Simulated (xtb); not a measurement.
**C3H6BCl (SMILES BCC(=C)Cl) at 4 levels**

Wanted: a comparison of 4 runs (GFN-FF, GFN2-xTB, GFN0-xTB, GFN1-xTB) of C3H6BCl. 

Program for the calculation: xtb 6.7.1.

1 further run of the same task is left out (set aside as unsound or not needed).

## 1. The system as given

The species is C3H6BCl (11 atoms), meant as a singlet with charge 0. As SMILES, `BCC(=C)Cl`. The shape was relaxed beforehand at GFN2-xTB. This is one conformer, not always the lowest.

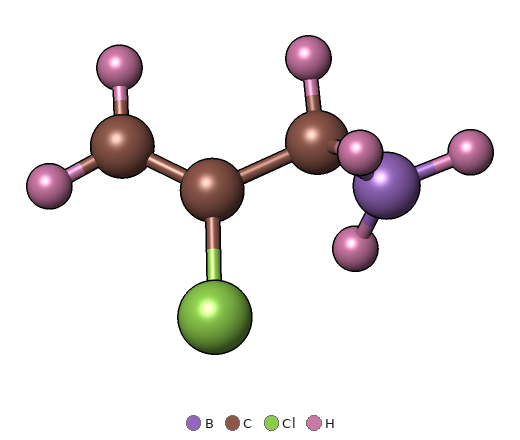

The structure, seen from a chosen angle (boron purple, carbon brown, chlorine green, hydrogen pink).

## 2. Energy and forces at GFN-FF (run 1)

File input.xyz:

```xyz
11

B     -1.70804000     0.47484000     0.26739000
C     -0.27929000     0.02753000     0.75904000
C      0.82342000     0.14990000    -0.23867000
C      1.42560000    -0.84029000    -0.87252000
Cl     1.28494000     1.79347000    -0.56971000
H     -2.59384000     0.42762000     1.02782000
H     -1.88880000     0.83570000    -0.82798000
H     -0.02345000     0.61828000     1.64467000
H     -0.32834000    -1.00892000     1.10437000
H      1.15054000    -1.86193000    -0.67720000
H      2.20245000    -0.67321000    -1.59649000
```

Command:

```console
xtb input.xyz --gff --grad > run.log 2> xtb.err
```

Output:

```text
* xtb version 6.7.1
[...]
         ::                     SUMMARY                     ::
         :::::::::::::::::::::::::::::::::::::::::::::::::::::
         :: total energy              -1.506564769025 Eh    ::
         :: gradient norm              0.028963105188 Eh/a0 ::
         ::.................................................::
         :: bond energy               -1.568451986963 Eh    ::
         :: angle energy               0.002907315141 Eh    ::
         :: torsion energy             0.001165029346 Eh    ::
         :: repulsion energy           0.072653492473 Eh    ::
         :: electrostat energy        -0.009089410900 Eh    ::
         :: dispersion energy         -0.005313636494 Eh    ::
         :: HB energy                 -0.000000000091 Eh    ::
         :: XB energy                  0.000000000000 Eh    ::
         :: bonded atm energy         -0.000435571536 Eh    ::
         :: external energy            0.000000000000 Eh    ::
         :: add. restraining           0.000000000000 Eh    ::
         :: total charge               0.000000000000 e     ::
[...]
molecular dipole:
                 x           y           z       tot (Debye)
 q only:       -0.412      -0.671       0.189       2.059
           -------------------------------------------------
          | TOTAL ENERGY               -1.506564769025 Eh   |
          | GRADIENT NORM               0.028963105188 Eh/α |
           -------------------------------------------------
########################################################################
[WARNING] Runtime exception occurred
-1- gfnff_setup: Could not read topology file.
########################################################################
[...]
```

Standard error:

```text
normal termination of xtb
```

It took 0.021 s on 1 thread of Intel Xeon 6975P-C (Granite Rapids), shared host.

## 3. Energy and forces at GFN2-xTB (run 2)

File mol.coord:

```
$coord
     -3.227727809906      0.897317553017      0.505293868464  b
     -0.527781609347      0.052024160211      1.434377717636  c
      1.556038285539      0.283269946081     -0.451020934164  c
      2.693993563266     -1.587917965262     -1.648823838258  c
      2.428184686577      3.389167112733     -1.076595870461  cl
     -4.901647211099      0.808084685412      1.942298305413  h
     -3.569314704193      1.579244122350     -1.564655436668  h
     -0.044314077622      1.168379868334      3.107975865388  h
     -0.620472675760     -1.906582481657      2.086956840253  h
      2.174205495427     -3.518537763224     -1.279722531597  h
      4.162027303182     -1.272182524359     -3.016928860704  h
$end
```

Command:

```console
xtb mol.coord --json --grad > xtb.out 2> xtb.err
```

Output:

```text
* xtb version 6.7.1
[...]
          :  # basis functions                  32          :
[...]
          :  # electrons                        28          :
[...]
          :  Hamiltonian                  GFN2-xTB          :
[...]
          :  net charge                          0          :
          :  unpaired electrons                  0          :
[...]
   *** convergence criteria satisfied after 14 iterations ***
[...]
         ::                     SUMMARY                     ::
         :::::::::::::::::::::::::::::::::::::::::::::::::::::
         :: total energy             -15.225520634381 Eh    ::
         :: gradient norm              0.000365890774 Eh/a0 ::
         :: HOMO-LUMO gap              3.362262154562 eV    ::
         ::.................................................::
         :: SCC energy               -15.406438282265 Eh    ::
         :: -> isotropic ES            0.024432199646 Eh    ::
         :: -> anisotropic ES          0.002693271120 Eh    ::
         :: -> anisotropic XC          0.005588338753 Eh    ::
         :: -> dispersion             -0.006469490848 Eh    ::
         :: repulsion energy           0.180917647884 Eh    ::
         :: add. restraining           0.000000000000 Eh    ::
         :: total charge               0.000000000000 e     ::
         :::::::::::::::::::::::::::::::::::::::::::::::::::::
[...]
        14        2.0000           -0.3916746             -10.6580 (HOMO)
        15                         -0.2681138              -7.2957 (LUMO)
[...]
     #   Z          covCN         q      C6AA      α(0)
     1   5 b        2.780     0.251    17.584     7.011
     2   6 c        3.762    -0.147    23.392     6.894
     3   6 c        2.850     0.101    25.759     8.318
     4   6 c        2.892    -0.117    30.966     9.124
     5  17 cl       0.981    -0.195   105.288    15.698
     6   1 h        0.940    -0.079     4.876     3.452
     7   1 h        0.940    -0.073     4.697     3.388
     8   1 h        0.924     0.079     1.987     2.205
     9   1 h        0.924     0.070     2.081     2.256
    10   1 h        0.926     0.051     2.305     2.374
    11   1 h        0.926     0.059     2.215     2.327
[...]
          | TOTAL ENERGY              -15.225520634381 Eh   |
          | GRADIENT NORM               0.000365890774 Eh/α |
          | HOMO-LUMO GAP               3.362262154562 eV   |
           -------------------------------------------------
[...]
```

Standard error:

```text
normal termination of xtb
```

It took 0.029 s on 1 thread of Intel Xeon 6975P-C (Granite Rapids), shared host.

Run 3 isn't shown in full; the table further down has it.

## 4. Energy and gradient at GFN1-xTB (run 4)

File struc.xyz:

```xyz
11
C3H6BCl
B     -1.70804000     0.47484000     0.26739000
C     -0.27929000     0.02753000     0.75904000
C      0.82342000     0.14990000    -0.23867000
C      1.42560000    -0.84029000    -0.87252000
Cl     1.28494000     1.79347000    -0.56971000
H     -2.59384000     0.42762000     1.02782000
H     -1.88880000     0.83570000    -0.82798000
H     -0.02345000     0.61828000     1.64467000
H     -0.32834000    -1.00892000     1.10437000
H      1.15054000    -1.86193000    -0.67720000
H      2.20245000    -0.67321000    -1.59649000
```

Command:

```console
xtb struc.xyz --json --gfn 1 --grad | tee xtb.out
```

Output:

```text
* xtb version 6.7.1
[...]
          :  # basis functions                  38          :
[...]
          :  # electrons                        28          :
[...]
          :  Hamiltonian                  GFN1-xTB          :
[...]
          :  net charge                          0          :
          :  unpaired electrons                  0          :
[...]
   *** convergence criteria satisfied after 9 iterations ***
[...]
         ::                     SUMMARY                     ::
         :::::::::::::::::::::::::::::::::::::::::::::::::::::
         :: total energy             -15.166783812999 Eh    ::
         :: gradient norm              0.019522106210 Eh/a0 ::
         :: HOMO-LUMO gap              3.628748379844 eV    ::
         ::.................................................::
         :: SCC energy               -15.348649771835 Eh    ::
         :: -> electrostatic           0.004641951671 Eh    ::
         :: repulsion energy           0.185811100390 Eh    ::
         :: dispersion energy         -0.003945141554 Eh    ::
         :: halogen bond corr.         0.000000000000 Eh    ::
         :: add. restraining           0.000000000000 Eh    ::
         :: total charge               0.000000000000 e     ::
         :::::::::::::::::::::::::::::::::::::::::::::::::::::
[...]
        14        2.0000           -0.4249580             -11.5637 (HOMO)
        15                         -0.2916040              -7.9349 (LUMO)
[...]
     #   Z sym  total        # sym  WBO       # sym  WBO       # sym  WBO
 ---------------------------------------------------------------------------
     1   5 B    3.084 --     2 C    1.030     7 H    0.976     6 H    0.971
     2   6 C    3.979 --     1 B    1.030     3 C    1.027     9 H    0.940
                             8 H    0.936
     3   6 C    3.932 --     4 C    1.913     2 C    1.027     5 Cl   0.968
     4   6 C    3.988 --     3 C    1.913    11 H    0.976    10 H    0.971
     5  17 Cl   1.100 --     3 C    0.968
     6   1 H    1.000 --     1 B    0.971
     7   1 H    1.000 --     1 B    0.976
     8   1 H    1.008 --     2 C    0.936
     9   1 H    1.001 --     2 C    0.940
    10   1 H    1.003 --     4 C    0.971
    11   1 H    1.007 --     4 C    0.976
 ---------------------------------------------------------------------------
[...]
          | TOTAL ENERGY              -15.166783812999 Eh   |
          | GRADIENT NORM               0.019522106210 Eh/α |
          | HOMO-LUMO GAP               3.628748379844 eV   |
           -------------------------------------------------
[...]
```

Standard error:

```text
normal termination of xtb
```

Wall time 0.029 s (1 thread of Intel Xeon 6975P-C (Granite Rapids), shared host).

## 5. The series

| run | level | energy (Eh) | dipole moment (D) | dispersion energy (kJ/mol) | largest force (eV/Å) | wall time |
| --- | --- | --- | --- | --- | --- | --- |
| 1 | GFN-FF | -1.506565 | 2.06 | -13.95 | 1.125 | 0.021 s |
| 2 | GFN2-xTB | -15.225521 | 1.96 | -16.99 | 0.009 | 0.029 s |
| 3 | GFN0-xTB | -15.257581 | 1.57 | -7.74 | 0.402 | 0.029 s |
| 4 | GFN1-xTB | -15.166784 | 1.91 | -10.36 | 0.586 | 0.029 s |

## 6. What came out

```
                       quantity          value
            run 4: total energy   -15.16678 Eh
           run 4: dipole moment         1.91 D
             run 4: HOMO energy      -11.56 eV
             run 4: LUMO energy       -7.93 eV
           run 4: HOMO–LUMO gap        3.63 eV
       run 4: dispersion energy  -10.36 kJ/mol
run 4: largest force on an atom     0.586 eV/Å
```

**Reading.** The dipole moment (its size) runs from 1.57 D (GFN0-xTB) to 2.06 D (GFN-FF). Over runs 2, 3, 4 the HOMO–LUMO gap runs from 3.36 eV (GFN2-xTB) to 4.45 eV (GFN0-xTB). Force-field and semi-empirical energies have zeros of their own, so their totals don't compare. All runs together took 0.11 s, the longest 0.029 s.
